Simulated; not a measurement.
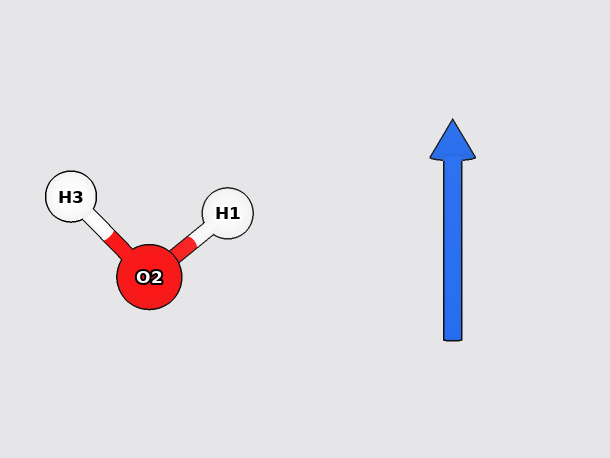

The arrow beside the molecule shows the direction of the dipole moment, from the negative to the positive end (its length means nothing). Computed geometry: PBE0-D4/def2-TZVP optimisation. Properties computed with RKS PBE0-D4/def2-TZVP.

Estimate the dipole moment.

Answer. 2.07 D; it points from the side of O2 to the side of H1, H3 (the outermost atoms at the two ends).

The PBE0-D4/def2-TZVP relaxation behind this (3 atoms in its input) took 0.4 s (wall time) on 8 threads of Arm Neoverse V2. The host was shared, and the program was a development build.
